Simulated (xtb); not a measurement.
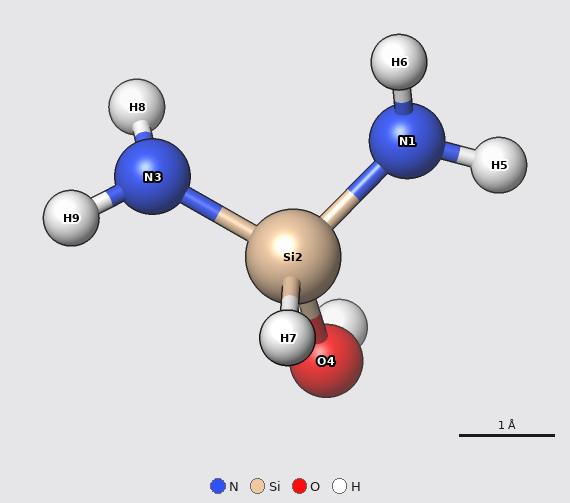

Fig. 1: The input geometry (ball-and-stick view, seen at a tilt; atoms are numbered from 1 in the order of the input).

**Geometry relaxation of SiN₂H₆O (part 1 of 5)**

System: SiN₂H₆O, SMILES N[SiH](N)O.
Method: GFN2-xTB (xtb 6.7.1).

The geometry comes from this level: PBE0-D4/def2-TZVP.

## The input (input.xyz)
```
10
H6N2OSi
N     -0.775500     1.215500    -0.137800
Si     0.492300     0.085700     0.087100
N     -0.248600    -1.249800     0.847400
O      1.206700    -0.118300    -1.384200
H     -0.620700     2.036300    -0.700200
H     -1.413200     1.405300     0.618200
H      1.642700     0.459500     0.944000
H     -1.123500    -1.625000     0.519700
H      0.302300    -1.942900     1.325300
H      0.620800    -0.317400    -2.116600
```

## File detailed.inp
```
$chrg 0
$spin 0
$end
```

Hardware: 1 thread of Intel Xeon @ 2.50GHz (Skylake/Cascade Lake), 176 GiB of memory available, shared host.

Launched with:
```bash
xtb input.xyz -I detailed.inp --ohess vtight -P 1 > run.log 2> xtb.err
```

## The program's output
```
* xtb version 6.7.1
   ID    Z sym.   atoms
    1    7 N      1, 3
    2   14 Si     2
    3    8 O      4
    4    1 H      5-10

           -------------------------------------------------
          |                Calculation Setup                |
           -------------------------------------------------

          program call               : xtb input.xyz -I detailed.inp --ohess vtight -P 1
          coordinate file            : input.xyz
          omp threads                :                     1

           -------------------------------------------------
          |                 G F N 2 - x T B                 |
           -------------------------------------------------

      * Hamiltonian:
        H0-scaling (s, p, d)           1.850000    2.230000    2.230000
        zeta-weighting                 0.500000
      * Dispersion:
        s8                             2.700000
        a1                             0.520000
        a2                             5.000000
        s9                             5.000000
      * Repulsion:
        kExp                           1.500000    1.000000
        rExp                           1.000000
      * Coulomb:
        alpha                          2.000000
        third order                    shell-resolved
        anisotropic                    true
        a3                             3.000000
        a5                             4.000000
        cn-shift                       1.200000
        cn-exp                         4.000000
        max-rad                        5.000000

          ...................................................
          :                      SETUP                      :
          :.................................................:
          :  # basis functions                  28          :
          :  # atomic orbitals                  27          :
          :  # shells                           15          :
          :  # electrons                        26          :
          :  max. iterations                   250          :
          :  Hamiltonian                  GFN2-xTB          :
          :  restarted?                      false          :
          :  GBSA solvation                  false          :
          :  PC potential                    false          :
          :  electronic temp.          300.0000000     K    :
          :  accuracy                    1.0000000          :
          :  -> integral cutoff          0.2500000E+02      :
          :  -> integral neglect         0.1000000E-07      :
          :  -> SCF convergence          0.1000000E-05 Eh   :
          :  -> wf. convergence          0.1000000E-03 e    :
          :  Broyden damping             0.4000000          :
          :  net charge                          0          :
          :  unpaired electrons                  0          :
          ...................................................

 iter      E             dE          RMSdq      gap      omega  full diag
   1    -14.8942352 -0.148942E+02  0.561E+00    6.90       0.0  T
   2    -14.9177725 -0.235373E-01  0.323E+00    7.31       1.0  T
   3    -14.9203881 -0.261556E-02  0.152E+00    7.14       1.0  T
   4    -14.9201442  0.243884E-03  0.735E-01    7.32       1.0  T
   5    -14.9208673 -0.723146E-03  0.253E-01    7.11       1.0  T
   6    -14.9210743 -0.206959E-03  0.881E-02    7.19       1.0  T
   7    -14.9210862 -0.119114E-04  0.167E-02    7.17       1.9  T
   8    -14.9210873 -0.111978E-05  0.996E-03    7.18       3.2  T
   9    -14.9210877 -0.344369E-06  0.177E-03    7.17      17.8  T
  10    -14.9210877 -0.391667E-09  0.490E-04    7.17      64.6  T
  11    -14.9210877 -0.683022E-09  0.118E-04    7.17     266.9  T

   *** convergence criteria satisfied after 11 iterations ***

         #    Occupation            Energy/Eh            Energy/eV
      -------------------------------------------------------------
         1        2.0000           -0.7399184             -20.1342
       ...           ...                  ...                  ...
         7        2.0000           -0.4993282             -13.5874
         8        2.0000           -0.4603799             -12.5276
         9        2.0000           -0.4587555             -12.4834
        10        2.0000           -0.4328264             -11.7778
        11        2.0000           -0.4190255             -11.4023
        12        2.0000           -0.3762178             -10.2374
        13        2.0000           -0.3683891             -10.0244 (HOMO)
        14                         -0.1048078              -2.8520 (LUMO)
        15                         -0.0901748              -2.4538
        16                         -0.0791798              -2.1546
        17                          0.0411586               1.1200
        18                          0.0679764               1.8497
       ...                                ...                  ...
        27                          0.7741396              21.0654
      -------------------------------------------------------------
                  HL-Gap            0.2635814 Eh            7.1724 eV
             Fermi-level           -0.2365985 Eh           -6.4382 eV

 SCC (total)                   0 d,  0 h,  0 min,  0.006 sec
 SCC setup                      ...        0 min,  0.000 sec (  1.266%)
 Dispersion                     ...        0 min,  0.000 sec (  0.654%)
 classical contributions        ...        0 min,  0.000 sec (  0.256%)
 integral evaluation            ...        0 min,  0.001 sec ( 13.196%)
 iterations                     ...        0 min,  0.003 sec ( 53.248%)
 molecular gradient             ...        0 min,  0.002 sec ( 29.168%)
 printout                       ...        0 min,  0.000 sec (  2.021%)

         :::::::::::::::::::::::::::::::::::::::::::::::::::::
         ::                     SUMMARY                     ::
         :::::::::::::::::::::::::::::::::::::::::::::::::::::
         :: total energy             -14.772100895591 Eh    ::
         :: gradient norm              0.027088077062 Eh/a0 ::
         :: HOMO-LUMO gap              7.172413653142 eV    ::
         ::.................................................::
         :: SCC energy               -14.921082788794 Eh    ::
         :: -> isotropic ES            0.065805826906 Eh    ::
         :: -> anisotropic ES          0.005478842080 Eh    ::
         :: -> anisotropic XC          0.003291370134 Eh    ::
         :: -> dispersion             -0.004871780932 Eh    ::
         :: repulsion energy           0.148981893203 Eh    ::
         :: add. restraining           0.000000000000 Eh    ::
         :: total charge               0.000000000000 e     ::
         :::::::::::::::::::::::::::::::::::::::::::::::::::::

      -----------------------------------------------------------
     |                   =====================                   |
     |                        A N C O P T                        |
     |                   =====================                   |
     |               Approximate Normal Coordinate               |
     |                Rational Function Optimizer                |
      -----------------------------------------------------------
      -----------------------------------------------------------
     |                   =====================                   |
     |                        A N C O P T                        |
     |                   =====================                   |
     |               Approximate Normal Coordinate               |
     |                Rational Function Optimizer                |
      -----------------------------------------------------------

          ...................................................
          :                      SETUP                      :
          :.................................................:
          :   optimization level         verytight          :
          :   max. optcycles                   200          :
          :   ANC micro-cycles                  20          :
          :   degrees of freedom                24          :
          :.................................................:
          :   RF solver                   davidson          :
          :   write xtbopt.log                true          :
          :   linear?                        false          :
          :   energy convergence         0.1000000E-06 Eh   :
          :   grad. convergence          0.2000000E-03 Eh/α :
          :   maxmium RF displ.          1.0000000          :
          :   Hlow (freq-cutoff)         0.1000000E-01      :
          :   Hmax (freq-cutoff)         5.0000000          :
          :   S6 in model hess.         20.0000000          :
          ...................................................

generating ANC from exact Hessian ...
Using Lindh-Hessian (1995)
 Shifting diagonal of input Hessian by    0.0000000000000000
 Lowest  eigenvalues of input Hessian
    0.000000    0.000000    0.000000    0.000000    0.000000    0.000000
    0.015820    0.017606    0.020927    0.023574    0.028796    0.029989
    0.040307    0.091766    0.109271    0.124518    0.147236    0.169795
 Highest eigenvalues
    1.119761    1.397166    1.427234    1.481439    1.701433    1.897248

........................................................................
.............................. CYCLE    1 ..............................
........................................................................

 iter      E             dE          RMSdq      gap      omega  full diag
   1    -14.9210877 -0.149211E+02  0.110E-04    7.17       0.0  T
   2    -14.9210877 -0.540972E-10  0.543E-05    7.17     581.8  T
   3    -14.9210877 -0.248175E-10  0.300E-05    7.17    1054.7  T
     SCC iter.                  ...        0 min,  0.001 sec
     gradient                   ...        0 min,  0.002 sec
 * total energy  :   -14.7721009 Eh     change       -0.2140865E-10 Eh
   gradient norm :     0.0270882 Eh/α   predicted     0.0000000E+00 (-100.00%)
   displ. norm   :     0.0827372 α      lambda       -0.9702564E-03
   maximum displ.:     0.0507535 α      in ANC's #7, #2, #11, ...

........................................................................
.............................. CYCLE    2 ..............................
........................................................................

 iter      E             dE          RMSdq      gap      omega  full diag
   1    -14.9236754 -0.149237E+02  0.193E-01    7.13       0.0  T
   2    -14.9236823 -0.692905E-05  0.139E-01    7.11       1.0  T
   3    -14.9236825 -0.177222E-06  0.373E-02    7.11       1.0  T
   4    -14.9236828 -0.266430E-06  0.163E-02    7.10       1.9  T
   5    -14.9236839 -0.106561E-05  0.623E-03    7.11       5.1  T
   6    -14.9236839 -0.626030E-07  0.210E-03    7.11      15.1  T
   7    -14.9236839 -0.838869E-09  0.609E-04    7.11      52.0  T
   8    -14.9236839 -0.302087E-10  0.359E-04    7.11      88.0  T
     SCC iter.                  ...        0 min,  0.002 sec
     gradient                   ...        0 min,  0.002 sec
 * total energy  :   -14.7728329 Eh     change       -0.7320057E-03 Eh
   gradient norm :     0.0139443 Eh/α   predicted    -0.4884483E-03 ( -33.27%)
   displ. norm   :     0.1281993 α      lambda       -0.7532097E-03
   maximum displ.:     0.0641158 α      in ANC's #2, #7, #3, ...

........................................................................
.............................. CYCLE    3 ..............................
........................................................................

 iter      E             dE          RMSdq      gap      omega  full diag
   1    -14.9242377 -0.149242E+02  0.239E-01    7.04       0.0  T
   2    -14.9242463 -0.861868E-05  0.161E-01    7.02       1.0  T
   3    -14.9242478 -0.147243E-05  0.398E-02    7.02       1.0  T
   4    -14.9242479 -0.776798E-07  0.151E-02    7.01       2.1  T
   5    -14.9242484 -0.485396E-06  0.744E-03    7.02       4.3  T
   6    -14.9242485 -0.163747E-06  0.264E-03    7.02      12.0  T
   7    -14.9242485 -0.109840E-08  0.799E-04    7.02      39.6  T
   8    -14.9242485 -0.181121E-09  0.407E-04    7.02      77.6  T
     SCC iter.                  ...        0 min,  0.002 sec
     gradient                   ...        0 min,  0.002 sec
 * total energy  :   -14.7732977 Eh     change       -0.4648388E-03 Eh
   gradient norm :     0.0062763 Eh/α   predicted    -0.3827959E-03 ( -17.65%)
   displ. norm   :     0.0901363 α      lambda       -0.2229388E-03
   maximum displ.:     0.0434206 α      in ANC's #2, #5, #4, ...

........................................................................
.............................. CYCLE    4 ..............................
........................................................................

 iter      E             dE          RMSdq      gap      omega  full diag
   1    -14.9230149 -0.149230E+02  0.145E-01    7.00       0.0  T
   2    -14.9230166 -0.170723E-05  0.981E-02    6.99       1.0  T
   3    -14.9230169 -0.300944E-06  0.150E-02    6.99       2.1  T
   4    -14.9230170 -0.596642E-07  0.946E-03    7.00       3.3  T
   5    -14.9230173 -0.254083E-06  0.335E-03    6.99       9.4  T
   6    -14.9230173 -0.729270E-08  0.180E-03    6.99      17.6  T
   7    -14.9230173 -0.151223E-08  0.503E-04    6.99      62.9  T
   8    -14.9230173 -0.186802E-09  0.117E-04    6.99     269.2  T
     SCC iter.                  ...        0 min,  0.002 sec
     gradient                   ...        0 min,  0.002 sec
 * total energy  :   -14.7734618 Eh     change       -0.1640451E-03 Eh
   gradient norm :     0.0066845 Eh/α   predicted    -0.1123762E-03 ( -31.50%)
   displ. norm   :     0.1146602 α      lambda       -0.2043320E-03
   maximum displ.:     0.0572748 α      in ANC's #4, #5, #8, ...

........................................................................
.............................. CYCLE    5 ..............................
........................................................................
```

Run time: the xtb run behind this (10 atoms in its input) took 0.46 s of wall time on one thread of Intel Xeon Platinum 8259CL (Skylake/Cascade Lake). The machine was shared with other jobs, which can slow a run.
